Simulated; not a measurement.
Related calculations, starting from Te2Pd (1T monolayer).

The cell holds 3 atoms: 1 Pd and 2 Te. Cell: a = 3.971 Å, b = 3.971 Å, c = 28.600 Å, α = 90.0°, β = 90.0°, γ = 120.0°. Vacuum lies along c.

```
Pd Te
1.0
     3.97104    0.00000    0.00000
    -1.98552    3.43902    0.00000
     0.00000    0.00000   28.60000
Pd Te
1 2
Cartesian
  0.0000 0.0000 14.3000
  0.0000 2.2927 15.6605
  1.9855 1.1463 12.9395
```

The structure was relaxed with PBEsol. The runs that relaxed it are not among those shown. Spin-orbit coupling is left out unless a run names it. PAW set soft_2, made with PBE.

G0W0 on PBEsol, 6×6×1 mesh, default PAW files, bands and screening cutoff raised together. Program: an electronic-structure code.

```csv
run,1000 / bands,G0W0 gap (eV)
"979 bands, 105 eV",1.021,0.908
"266 bands, 42 eV",3.759,0.794
"110 bands, 21 eV",9.091,0.612
```

Fit the values against 1000 / bands by a straight line and predict the withheld run, 544 bands, 70 eV (1000 / bands = 1.838). How good is the prediction?

Least squares: the means are x = 4.624 and y = 0.772 eV; Σ(x − x̄)(y − ȳ) = -1.225 and Σ(x − x̄)² = 33.68, so the slope is -0.03636.

G0W0: 0.940 −0.0364 x eV, with an r.m.s. residual of 0.006 eV. It predicts 0.873 eV; the run gave 0.875 eV, a miss of +0.002 eV, 1 % of the range of the series. The prediction is good.

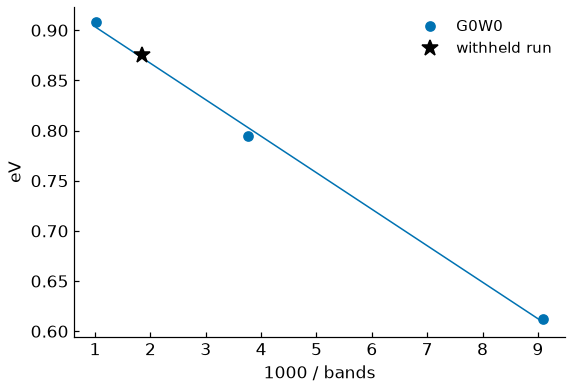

The fit and the withheld run.

The intercept estimates the gap at the basis limit on this mesh; the two highest rungs alone give 0.950 eV.

Limits: not at the basis limit; coarse mesh for a sheet; no spin polarisation; d states lean on the start; no spin-orbit coupling.

Wall times in the study that this comes from, which may hold more runs than are used here (G0W0, PBEsol, Te2Pd, 3 atoms, k-mesh 6×6×1, cutoff 420 eV, contour deformation), all on 4 threads of Arm Neoverse V1, shared host:

| empty bands | screening cutoff | wall time |
| --- | --- | --- |
| 519 | 70 eV | 3.7 min |
| 241 | 42 eV | 56 s |
| 85 | 21 eV | 21 s |
| 954 | 105 eV | 14 min |

[Paths, hosts, dates, memory and timing lines, banners, echoed tables and standing remarks are left out of the program output.]

[Logs are printed without paths, hosts, clocks, repeated set-up lines and the standing remarks that a program may print on its own settings, such as how far it seeks lower states.]

[Runs of the session that timed out or met a known fault of the program may be left out.]

[Cells called generated may have been cut or substituted from an entry of the Crystallography Open Database or the Materials Project.]

[Hosts, paths, dates, database ids (printed as entryN), source tags and the programs' standing remarks are cut or masked in the printed files.]
